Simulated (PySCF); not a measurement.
# Atomic calculation, with input and output: Tl⁻

- system: Tl⁻, configuration 1s2 2s2 2p6 3s2 3p6 3d10 4s2 4p6 4d10 4f14 5s2 5p6 5d10 6s2 6p2, multiplicity 3.
- method: unrestricted PBE0, aug-cc-pVQZ-PP with ECP60, scalar-relativistic core potential (PySCF)

Input:
```python
from pyscf import gto, scf, dft, mp, cc
mol = gto.M(atom="Tl 0 0 0", charge=-1, spin=2, symmetry="D2h",
            basis="aug-cc-pVQZ-PP",
            ecp="aug-cc-pVQZ-PP")
mf = dft.UKS(mol, xc="PBE0")
mf.irrep_nelec = {'Ag': (4, 4), 'B1g': (1, 1), 'B2g': (1, 1), 'B3g': (1, 1), 'B1u': (2, 1), 'B2u': (2, 1), 'B3u': (1, 1)}
mf.kernel()
```

The script is an equivalent of what the driver set up; the driver started from orbitals of its own, so the log can be shorter than this script's would be, and it computed the properties (radii, ⟨L²⟩, response) afterwards. It held the occupations shell by shell, which the script's counts by irreducible representation don't always enforce.

Hardware: 1 CPU thread, shared host.

Output (extracts):
```
damping factor = 0
level_shift factor = 0
DIIS = <class 'pyscf.scf.diis.CDIIS'>
diis_start_cycle = 1
diis_space = 10
diis_damp = 0
SCF conv_tol = 1e-09
SCF conv_tol_grad = None
number electrons alpha = 12  beta = 10
XC functionals = PBE0
    C. Adamo and V. Barone.,  J. Chem. Phys. 110, 6158 (1999)
    M. Ernzerhof and G. E. Scuseria.,  J. Chem. Phys. 110, 5029 (1999)
cycle= 1 E= -172.514517592629  delta_E= -0.00882  |g|= 0.0118  |ddm|= 0.521
cycle= 2 E= -172.514736274177  delta_E= -0.000219  |g|= 0.00456  |ddm|= 0.118
cycle= 3 E= -172.514761532258  delta_E= -2.53e-05  |g|= 0.00398  |ddm|= 0.0408
cycle= 4 E= -172.514774579921  delta_E= -1.3e-05  |g|= 0.000886  |ddm|= 0.0172
cycle= 5 E= -172.514775321291  delta_E= -7.41e-07  |g|= 8.85e-05  |ddm|= 0.00577
cycle= 6 E= -172.514775349106  delta_E= -2.78e-08  |g|= 1.33e-05  |ddm|= 0.00124
cycle= 7 E= -172.514775349889  delta_E= -7.83e-10  |g|= 2.58e-06  |ddm|= 0.00026
converged SCF energy = -172.514775349889  <S^2> = 2.0024037  2S+1 = 3.0016021
```

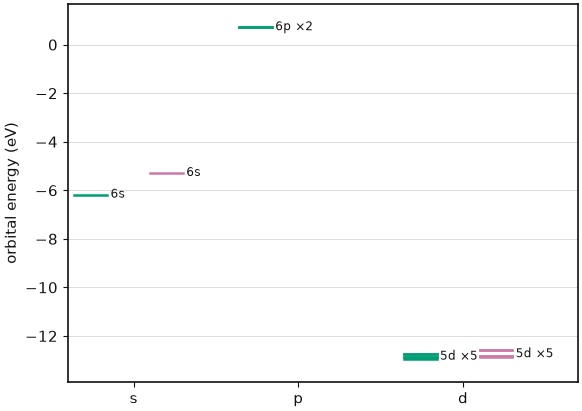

*Orbital energies of the mean field, from the top down to −12.9 eV, by angular momentum, α spin at the left of each column and β at the right; ×n counts the orbitals under one label.*

The highest filled orbital is 6p α at 0.717 eV, the lowest empty one p α at 1.78 eV. A filled level above zero isn't a property of the atom (see the remarks).

Results in brief:

- outcome: converged; a filled orbital lies above zero
- total energy (valence electrons, under a core potential): −172.514775 hartree
- ⟨S²⟩: 2.002
- ⟨L²⟩: 2.01
- SCF iterations: 7
- CPU time: 4.5 s (integrals apart)

Remarks:

The highest filled orbital (6p, 0.717 eV) lies above zero. That is common for anions, where the functional's self-interaction leaves the outer electrons unbound; only the finite basis holds them, so such levels depend on it.
